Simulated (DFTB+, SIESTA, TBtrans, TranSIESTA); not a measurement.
# Transport through ethenedithiolate between two C chains (relaxed at zero bias, lead layers held), part 2 of 6

Which level of theory is enough for the transmission of ethenedithiolate between two C chains (relaxed at zero bias, lead layers held)? The current runs along the third cell vector; the first and last atoms are layers of the leads.

SIESTA 5.4.2, TranSIESTA 5.4.2, TBtrans 5.4.2, DFTB+ 25.1 with libNEGF and DFTB+ 25.1; PBE, numerical atomic orbitals (DZP), PseudoDojo norm-conserving files converted to PSML; other levels are named step by step (the session's first sound run).

So far. Step 2 (Relaxing the channel): The path lists 17 of the run's 18 geometries; the energy of the last one is missing from the table. From the first geometry to the last the energy changes by -1.61 eV. Step 3 (The electrode): SIESTA lists orbital radii in bohr. The longest on the lead's atoms, 5.44 bohr, is 2.88 Å, so two such orbitals overlap up to 5.75 Å; the nearest atoms of layers two apart are 8.96 Å apart. The projectors of the pseudopotentials let the Hamiltonian reach a little farther than the overlap.

### Step 4. Self-consistent junction, 0 V

This step: PBE, numerical atomic orbitals (DZP), PseudoDojo norm-conserving files converted to PSML; open system by non-equilibrium Green functions (TranSIESTA 5.4.2).

System of this step: ethenedithiolate between two C chains as built, then relaxed. The cell holds 22 atoms: 18 C, 2 S and 2 H. Cell: a = 9.471 Å, b = 9.000 Å, c = 25.997 Å, α = 90.0°, β = 90.0°, γ = 90.0°. Regions: left electrode layer, 6 atoms (6 C); scattering region, 10 atoms (6 C, 2 S and 2 H); right electrode layer, 6 atoms (6 C). Vacuum lies along a and b. The structure's axis is c.

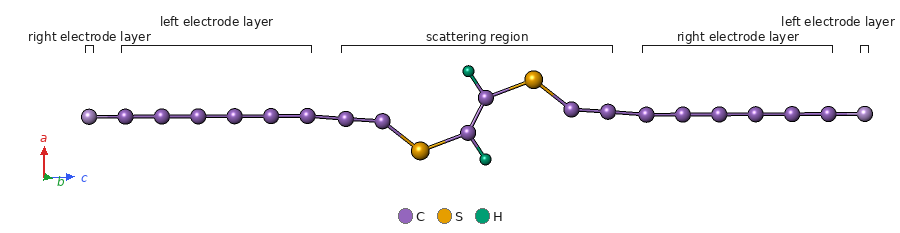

The cell of this step (carbon purple, sulfur orange, hydrogen teal). Some periodic images of atoms are drawn too.

The scattering region is made self-consistent with the leads attached; the density comes from a contour in the complex plane, and the charge is free to flow in or out.

Contents of DEV.fdf:

```
SystemLabel DEV
NumberOfAtoms 22
NumberOfSpecies 3
%block ChemicalSpeciesLabel
  1 6 C
  2 16 S
  3 1 H
%endblock ChemicalSpeciesLabel
LatticeConstant 1.0 Ang
%block LatticeVectors
  9.470796 0.000000 0.000000
  0.000000 9.000000 0.000000
  0.000000 0.000000 25.997007
%endblock LatticeVectors
AtomicCoordinatesFormat Ang
%block AtomicCoordinatesAndAtomicSpecies
  4.735398 4.500000 0.640000 1
  4.735398 4.500000 1.920000 1
  4.735398 4.500000 3.200000 1
  4.735398 4.500000 4.480000 1
  4.735398 4.500000 5.760000 1
  4.735398 4.500000 7.040000 1
  4.627729 4.500001 8.390818 1
  4.541832 4.500001 9.678084 1
  3.500223 4.500004 11.005615 2
  6.275720 4.500002 12.699190 3
  4.125914 4.500002 12.686865 1
  5.344891 4.500002 13.310147 1
  3.195037 4.500002 13.297862 3
  5.970576 4.500004 14.991405 2
  4.928973 4.500000 16.318836 1
  4.843075 4.500001 17.606290 1
  4.735398 4.500000 18.957007 1
  4.735398 4.500000 20.237007 1
  4.735398 4.500000 21.517007 1
  4.735398 4.500000 22.797007 1
  4.735398 4.500000 24.077007 1
  4.735398 4.500000 25.357007 1
%endblock AtomicCoordinatesAndAtomicSpecies
XC.Functional GGA
XC.Authors PBE
PAO.BasisSize DZP
PAO.EnergyShift 0.01 Ry
PAO.SplitNorm 0.15
Mesh.Cutoff 250 Ry
ElectronicTemperature 300 K
Spin non-polarized
MaxSCFIterations 200
SCF.MustConverge true
SCF.DM.Tolerance 0.002
SCF.H.Tolerance 0.03 eV
TS.SCF.DM.Tolerance 0.0001
TS.SCF.H.Tolerance 2.205e-04 Ry
SCF.Mixer.Method Pulay
SCF.Mixer.Weight 0.1
SCF.Mixer.History 10
WriteMullikenPop 1
%block kgrid.MonkhorstPack
  1 0 0 0.0
  0 1 0 0.0
  0 0 6 0.0
%endblock kgrid.MonkhorstPack
%block TS.Elecs
  Left
  Right
%endblock TS.Elecs
%block TS.Elec.Left
  HS ELEC.TSHS
  DM-init bulk
  chemical-potential Left
  semi-inf-direction -A3
  electrode-position 1
  bulk true
  Eta 0.0001 eV
  Out-of-core true
  tbt.Out-of-core false
%endblock TS.Elec.Left
%block TS.Elec.Right
  HS ELEC.TSHS
  DM-init bulk
  chemical-potential Right
  semi-inf-direction +A3
  electrode-position end -1
  bulk true
  Eta 0.0001 eV
  Out-of-core true
  tbt.Out-of-core false
%endblock TS.Elec.Right
%block TS.ChemPots
  Left
  Right
%endblock TS.ChemPots
%block TS.ChemPot.Left
  mu V/2
  contour.eq
    begin
      C-Left
      T-Left
    end
%endblock TS.ChemPot.Left
%block TS.Contour.C-Left
  part circle
  from -40.0 eV + V/2 to -10 kT + V/2
  points 25
  method g-legendre
%endblock TS.Contour.C-Left
%block TS.Contour.T-Left
  part tail
  from prev to inf
  points 10
  method g-fermi
%endblock TS.Contour.T-Left
%block TS.ChemPot.Right
  mu -V/2
  contour.eq
    begin
      C-Right
      T-Right
    end
%endblock TS.ChemPot.Right
%block TS.Contour.C-Right
  part circle
  from -40.0 eV - V/2 to -10 kT - V/2
  points 25
  method g-legendre
%endblock TS.Contour.C-Right
%block TS.Contour.T-Right
  part tail
  from prev to inf
  points 10
  method g-fermi
%endblock TS.Contour.T-Right
TS.Elecs.Neglect.Principal true
TS.Contours.Eq.Pole 2.5 eV
%block TS.Contours.nEq
  neq
%endblock TS.Contours.nEq
%block TS.Contour.nEq.neq
  part line
  from -|V|/2 - 5 kT to |V|/2 + 5 kT
  delta 0.02 eV
  method mid-rule
%endblock TS.Contour.nEq.neq
SaveElectrostaticPotential true
DM.UseSaveDM true
SolutionMethod transiesta
TS.Voltage 0 eV
TS.SCF.dQ.Converge false
TS.Contours.nEq.Eta 0.005 eV
```

Started as:

```sh
$ OMP_NUM_THREADS=1 mpirun -n 2 siesta DEV.fdf > dzp.scf0.out
```

What it wrote:

```text
[set-up: chosen lines alone; mixer, timer, moment and ruler lines and repeats of a warning are left out throughout]
                           *  WELCOME TO SIESTA  *
reinit: Reading from file DEV.fdf
reinit: System Label: DEV
# WARNING: This information might be incomplete!
siesta: System type = chain
initatomlists: Number of atoms, orbitals, and projectors:     22   270   190
redata: Spin configuration                          = none
redata: Mesh Cutoff                                 =   250.0000 Ry
redata: Max. number of SCF Iter                     =      200
Total number of electrons:    86.000000
siesta: k-grid: Number of k-points = 4
ts: Voltage                                         =    0.0000 Volts
ts: Electronic temperature                          =  300.000000 K
ts: Solution method                                 =    BTD
ts:           >> Electrodes <<
ts: >> Left
ts:   Semi-infinite direction for electrode         = negative wrt. E3
ts:   Chemical shift                                =    0.000000 eV
ts:   Electronic temperature                        =  300.000000 K
ts:   Bulk H, S in electrode region                 =    T
ts: >> Right
ts:   Semi-infinite direction for electrode         = positive wrt. E3
ts:   Chemical shift                                =    0.000000 eV
ts:   Electronic temperature                        =  300.000000 K
ts:   Bulk H, S in electrode region                 =    T
ts:            >> Residual contour <<
ts:    Number of poles                              =   16
ts:          >> Equilibrium contour <<
 Left principal cell is perfect!
 Right principal cell is perfect!
Attempting to read DM, EDM from TSDE file... Failed...
Attempting to read DM from file... Failed...
transiesta: Initialization run using siesta
InitMesh: MESH = 96 x 90 x 250 = 2160000
InitMesh: Mesh cutoff (required, used) =   250.000   255.585 Ry
[...]
iscf     Eharris(eV)        E_KS(eV)     FreeEng(eV)     dDmax    Ef(eV) dHmax(eV)
   scf:    1    -3530.376692    -3537.971899    -3537.996408  1.943833 -5.604472 17.140628
   scf:    2    -3553.802175    -3550.860729    -3550.860864  0.305735 -5.881913  5.481132
   scf:    3    -3552.725588    -3551.860507    -3551.860600  0.019957 -5.694319  3.753100
   scf:    4    -3553.993731    -3553.221607    -3553.221654  0.052728 -5.170925  1.651006
   scf:    5    -3553.407930    -3553.385119    -3553.385197  0.033290 -4.804544  1.322865
   scf:    6    -3553.457577    -3553.465934    -3553.466165  0.026514 -4.672233  0.517747
   scf:    7    -3553.479000    -3553.481103    -3553.481309  0.006731 -4.674810  0.130876
   scf:    8    -3553.479181    -3553.481363    -3553.481598  0.003445 -4.674617  0.158652
   scf:    9    -3553.482929    -3553.482288    -3553.482524  0.000837 -4.676401  0.074561
   scf:   10    -3553.482343    -3553.482538    -3553.482779  0.001631 -4.684044  0.041809
   scf:   11    -3553.482649    -3553.482625    -3553.482871  0.000515 -4.684237  0.005742
SCF Convergence by DM+H criterion
max |DM_out - DM_in|         :     0.0005150521
max |H_out - H_in|      (eV) :     0.0057418116
SCF cycle converged after 11 iterations
[...]
*  WELCOME TO TRANSIESTA  *
[...]
transiesta: Initializing bulk DM in electrodes.
[...]
transiesta: Charge distribution, target =     86.00000
Total charge                  [Q]  :     85.74309
Device                        [D]  :     36.33856
Left                          [E1] :    22.36470
Left                 / device [C1] :     1.51982
Right                         [E2] :    22.36470
Right                / device [C2] :     1.52001
Other                         [O]  :      1.63530
Excess charge                [dQ]  : -2.56915E-01
ts-q:         D        E1        C1        E2        C2         dQ
ts-q:    37.074    22.365    -0.198    22.365    -0.192 -0.295E+01
[...]
iscf     Eharris(eV)        E_KS(eV)     FreeEng(eV)     dDmax    Ef(eV) dHmax(eV)
ts-scf:    1    -4620.630577    -4713.783584    -4713.783584  3.913761 -4.684237 17.913031
ts-q:    39.287    22.365     1.568    22.365     1.568  0.279E+01
ts-scf:    2    -4793.640969    -4798.947408    -4798.947408  2.704475 -4.684237 17.970211
ts-q:    37.879    22.365     1.606    22.365     1.607  0.146E+01
ts-scf:    3    -4793.708083    -4796.800403    -4796.800403  1.208853 -4.684237 10.297676
ts-q:    37.146    22.365     1.629    22.365     1.629  0.768E+00
ts-scf:    4    -4784.561304    -4790.968245    -4790.968245  0.763376 -4.684237  5.574845
ts-q:    36.060    22.365     1.311    22.365     1.315 -0.949E+00
ts-scf:    5    -4726.574909    -4763.264463    -4763.264463  0.615463 -4.684237  6.045380
ts-q:    36.434    22.365     1.561    22.365     1.559 -0.811E-01
ts-scf:    6    -4794.332215    -4779.607709    -4779.607709  0.354920 -4.684237  0.223278
[... further lines left out ...]
ts-q:    36.569    22.365     1.622    22.365     1.622  0.178E+00
ts-scf:   10    -4792.709950    -4784.406377    -4784.406377  0.226847 -4.684237  1.772636
ts-q:    36.686    22.365     1.641    22.365     1.641  0.334E+00
ts-scf:   11    -4788.844093    -4786.669372    -4786.669372  0.114008 -4.684237  2.857839
ts-q:    36.656    22.365     1.633    22.365     1.633  0.287E+00
ts-scf:   12    -4784.931528    -4785.802913    -4785.802913  0.060323 -4.684237  2.473656
ts-q:    36.360    22.365     1.554    22.365     1.553 -0.169E+00
ts-scf:   13    -4770.266802    -4778.390758    -4778.390758  0.249850 -4.684237  0.735565
ts-q:    36.438    22.365     1.589    22.365     1.590 -0.184E-01
ts-scf:   14    -4783.521713    -4780.970333    -4780.970333  0.058929 -4.684237  0.312057
ts-q:    36.419    22.365     1.583    22.365     1.583 -0.501E-01
ts-scf:   15    -4779.889599    -4780.435142    -4780.435142  0.014656 -4.684237  0.090366
ts-q:    36.421    22.365     1.584    22.365     1.584 -0.462E-01
ts-scf:   16    -4780.568153    -4780.501197    -4780.501197  0.001654 -4.684237  0.118432
ts-q:    36.409    22.365     1.580    22.365     1.580 -0.664E-01
ts-scf:   17    -4779.837022    -4780.172257    -4780.172257  0.007895 -4.684237  0.019777
ts-q:    36.411    22.365     1.580    22.365     1.581 -0.632E-01
ts-scf:   18    -4780.275692    -4780.223579    -4780.223579  0.001183 -4.684237  0.002506
ts-q:    36.410    22.365     1.580    22.365     1.580 -0.648E-01
ts-scf:   19    -4780.172893    -4780.198440    -4780.198440  0.000634 -4.684237  0.008118
ts-q:    36.411    22.365     1.580    22.365     1.580 -0.636E-01
ts-scf:   20    -4780.238047    -4780.218089    -4780.218089  0.000444 -4.684237  0.000294
ts-q:    36.411    22.365     1.580    22.365     1.580 -0.635E-01
ts-scf:   21    -4780.221073    -4780.219570    -4780.219570  0.000033 -4.684237  0.000926
SCF Convergence by DM+H criterion
max |DM_out - DM_in|         :     0.0000328671
max |H_out - H_in|      (eV) :     0.0009260368
     Q(TS) - Q(dev)          :    -0.0634833814
SCF cycle converged after 21 iterations
[...]
siesta: E_KS(eV) =            -3552.5119
[...]
Max    2.262610    constrained
[...]
Max    1.423402    constrained
[...]
transiesta: Charge distribution, target =     86.00000
Total charge                  [Q]  :     85.93652
Device                        [D]  :     36.41105
Left                          [E1] :    22.36470
Left                 / device [C1] :     1.58033
Right                         [E2] :    22.36470
Right                / device [C2] :     1.58044
Other                         [O]  :      1.63530
Excess charge                [dQ]  : -6.34834E-02
[...]
siesta: Final energy (eV):
siesta:  Band Struct. =   -1112.397069
siesta:       Kinetic =    2200.550894
siesta:       Hartree =    4483.296254
siesta:         Edftu =       0.000000
siesta:       Eso     =       0.000000
siesta:    Ext. field =       0.000000
siesta:         Exch. =   -1114.566594
siesta:         Corr. =    -102.184786
siesta:     Bulk bias =       0.000000
siesta:   Exch.-corr. =   -1216.751380
siesta:  Ion-electron =  -10975.521554
siesta:       Ion-ion =    1955.913837
siesta:       Ekinion =       0.000000
siesta: D3 dispersion =       0.000000
siesta:         Total =   -3552.511950
ts:         E-dN  =       0.000000
ts:     Band Stru =    -515.908715
ts:       Kinetic =     910.195046
ts:      Ion-elec =  -10912.873325
ts:         Total =   -4780.219570
siesta:         Fermi =      -4.684237
siesta: Atomic forces (eV/Ang):
siesta:      1    0.000103   -0.000000    0.000160
siesta:      2    0.000479   -0.000000    0.008130
siesta:      3    0.001544   -0.000000   -0.005938
siesta:      4    0.006581   -0.000000   -0.120586
siesta:      5    0.134207   -0.000001    0.465753
siesta:      6    1.192543   -0.000009    2.262610
siesta:      7   -1.421709    0.000011    0.079855
siesta:      8   -0.010551    0.000001    0.505333
siesta:      9    0.013882   -0.000002   -0.177655
siesta:     10    0.028400    0.000001    0.004729
siesta:     11   -0.005528    0.000000   -0.018091
siesta:     12    0.003983   -0.000000    0.018983
siesta:     13   -0.026752    0.000000   -0.005849
siesta:     14   -0.013155   -0.000002    0.177083
siesta:     15    0.008593    0.000004   -0.492229
siesta:     16    1.423402    0.000009   -0.094087
siesta:     17   -1.193187   -0.000009   -2.261262
siesta:     18   -0.134116   -0.000001   -0.465163
siesta:     19   -0.006576   -0.000000    0.120563
siesta:     20   -0.001544   -0.000000    0.005940
siesta:     21   -0.000479   -0.000000   -0.008107
siesta:     22   -0.000103   -0.000000   -0.000132
siesta: ----------------------------------------
siesta:    Tot    0.000015   -0.000000    0.000039
[...]
WARNING: BASIS_ENTHALPY and BASIS_HARRIS_ENTHALPY files are deprecated. They will be removed in future releases.
[...]
Mulliken Atomic Populations:
Atom #   charge [q] valence [e]  Species
     1     0.000029    3.999971  C
     2    -0.000057    4.000057  C
     3     0.000035    3.999965  C
     4    -0.000525    4.000525  C
     5    -0.021814    4.021814  C
     6     0.049818    3.950182  C
     7    -0.065948    4.065948  C
     8    -0.089053    4.089053  C
     9     0.166795    5.833205  S
    10    -0.196153    1.196153  H
    11     0.188615    3.811385  C
    12     0.188608    3.811392  C
    13    -0.196133    1.196133  H
    14     0.166832    5.833168  S
    15    -0.089073    4.089073  C
    16    -0.065923    4.065923  C
    17     0.049735    3.950265  C
    18    -0.021786    4.021786  C
    19    -0.000524    4.000524  C
    20     0.000035    3.999965  C
    21    -0.000057    4.000057  C
    22     0.000029    3.999971  C
--------------------
 Total     0.063483
[...]
dhscf: Vacuum level (max, mean) =   -0.101616   -0.298209 eV
[...]
Job completed
Job completed
```

The job ended after 30 s (2 MPI ranks of Intel Xeon 6975P-C (Granite Rapids), shared host; peak memory 0.68 GiB).

This step gave:

| Quantity | Value |
| --- | --- |
| orbitals | 270 |
| excess charge of the open region | -0.0635 e |

The open region is not held to a fixed charge; it ends 0.064 electron under neutrality, which can shift levels.

### Step 5. Transmission at zero bias, case PBE, DZP

This step: PBE, numerical atomic orbitals (DZP), PseudoDojo norm-conserving files converted to PSML; open system by non-equilibrium Green functions (TBtrans 5.4.2).

T(E) comes from the Green function of the saved Hamiltonian with both leads attached, energy by energy.

Contents of TBT.fdf:

```
TS.Voltage 0 eV
%block TBT.k
  1 0 0 0.0
  0 1 0 0.0
  0 0 1 0.0
%endblock TBT.k
%block TBT.Contour.line
  from -2.0125 eV to 2.0125 eV
  delta 0.025 eV
  method mid-rule
%endblock TBT.Contour.line
TBT.T.Bulk true
TBT.DOS.Gf true
TBT.T.Eig 3
TBT.Elecs.Eta 0.0001 eV
TBT.DOS.A true
TBT.Current.Orb true
%include DEV.fdf
```

Started as:

```sh
$ OMP_NUM_THREADS=1 mpirun -n 2 tbtrans TBT.fdf > dzp.tbt0.out
```

What it wrote:

```text
[set-up: chosen lines alone; mixer, timer, moment and ruler lines and repeats of a warning are left out throughout]
                           *  WELCOME TO TBtrans  *
reinit: Reading from file TBT.fdf
reinit: System Label: DEV
tbt: Number of transport k-points = 1
tbt: Electronic temperature (reference)             =  300.0000 K
tbt: No applied bias
tbt:           >> Electrodes <<
tbt: >> Left
tbt:   Chemical shift                               =    0.000000 eV
tbt:   Electronic temperature                       =  300.000000 K
tbt:   Electrode self-energy imaginary Eta          =  0.1000E-03 eV
tbt: >> Right
tbt:   Chemical shift                               =    0.000000 eV
tbt:   Electronic temperature                       =  300.000000 K
tbt:   Electrode self-energy imaginary Eta          =  0.1000E-03 eV
ts:              >> TBtrans contour <<
 Left principal cell is perfect!
 Right principal cell is perfect!
Region (10): [A]-device
  [ 7 -- 16 ]
  [ 1 -- 6 ]
  [ 17 -- 22 ]
Region (3): [TRI] device region
tbt: [memory] sum of electrode and sparse: 1.404 MB
tbt: Estimated file size of DEV.TBT.nc: 6.437 MB
[...]
Currents (ensure entire Fermi function window):
Left -> Right, V [V] / I [A]:  0.00000     V /  0.00000     A
Left -> Right, V [V] / P [W]:  0.00000     V /  0.00000     W
```

The job ended after 3.6 s (2 MPI ranks; peak memory 0.18 GiB).

Numbers from this step:

```yaml
transmission_at_the_fermi_level: 0.2697
open_channels_of_the_lead: 2.000
conductance: 0.2701 G₀
thermopower: 5.384 μV/K
```

One spin. Table of transmission by energy, zero at the Fermi level:

| energy (eV) | transmission |
| --- | --- |
| -2.0000 | 1.04 |
| -1.7500 | 1.03 |
| -1.5000 | 0.987 |
| -1.2500 | 0.881 |
| -1.0000 | 0.723 |
| -0.7500 | 0.560 |
| -0.5000 | 0.427 |
| -0.2500 | 0.332 |
| 0.0000 | 0.270 |
| 0.2500 | 0.231 |
| 0.5000 | 0.208 |
| 0.7500 | 0.199 |
| 1.0000 | 0.201 |
| 1.2500 | 0.216 |
| 1.5000 | 0.245 |
| 1.7500 | 0.296 |
| 2.0000 | 0.383 |

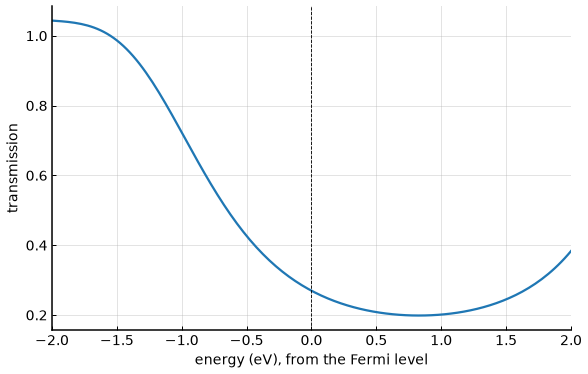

Transmission against energy.

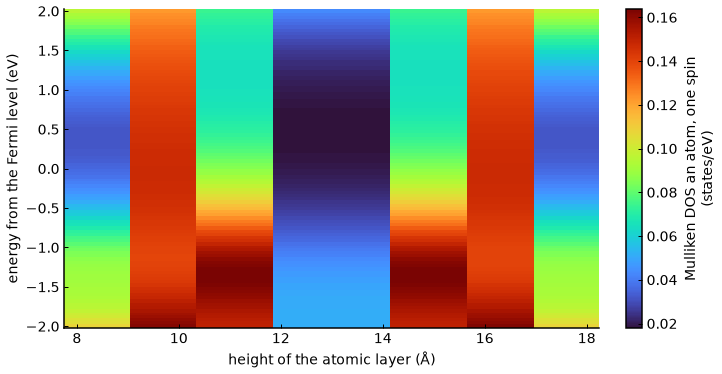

Mulliken DOS an atom, one spin over height of the atomic layer and energy from the Fermi level.

One spin. The open channels of the lead stays at 2.00 for energy from -2 to 2 eV.

One spin; device region. Density of states, device against energy, zero at the Fermi level; read off at these points:

```csv
energy (eV),"density of states, device (states/eV)"
-2.00,1.04
-1.75,1.01
-1.50,0.995
-1.25,0.965
-1.00,0.904
-0.75,0.820
-0.50,0.736
-0.25,0.667
0.00,0.617
0.25,0.585
0.50,0.569
0.75,0.566
1.00,0.576
1.25,0.598
1.50,0.633
1.75,0.684
2.00,0.759
```

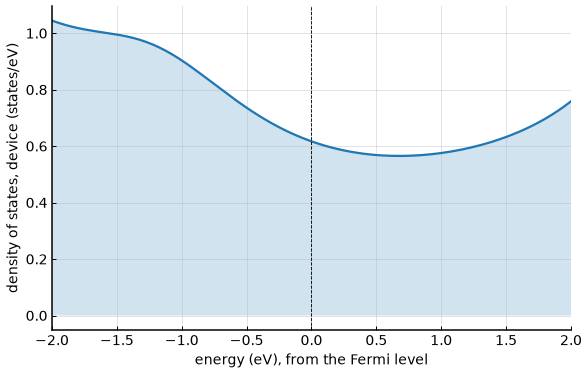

Density of states, device, plotted against energy.

Eigenchannel transmission against energy, zero at the Fermi level:

```
energy (eV)  channel 1  channel 2
     -2.000      0.999     0.0444
     -1.500      0.957     0.0296
     -1.000      0.702     0.0215
     -0.500      0.409     0.0172
      0.000      0.255     0.0151
      0.500      0.194     0.0145
      1.000      0.186     0.0150
      1.500      0.228     0.0165
      2.000      0.364     0.0192
```

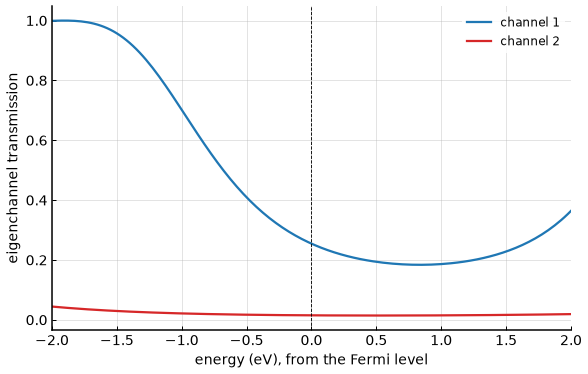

Eigenchannel transmission against energy.

The conductance is 0.270 G0. The largest eigenchannels at the Fermi level pass 0.25 and 0.015. The thermopower is positive, since T(E) falls through the Fermi level. By hand: With G0 = 2e²/h = 77.48 µS, G = 0.270 × 77.48 µS = 20.9 µS, a resistance of 47.8 kΩ. Mott's formula S = −(π²k²T/3e) d ln T/dE has the factor 7.33 µV/K × eV at 300 K; T(−0.05 eV) = 0.2801 and T(+0.05 eV) = 0.2603 give a slope of -0.733 per eV and S ≈ 5.37 µV/K, against 5.38 from the full integral. The shot noise follows from the channels: F = ΣT(1 − T)/ΣT = 0.205 / 0.270 = 0.76.

(Continued in part 3 of 6.)

[Logs are printed without paths, hosts, clocks, repeated set-up lines and the standing remarks that a program may print on its own settings, such as how far it seeks lower states.]

[Hosts, paths, dates, database ids (printed as entryN), source tags and the programs' standing remarks are cut or masked in the printed files.]

[The hand estimate by Mott's formula is printed only where it lies within 25 % of the full integral.]
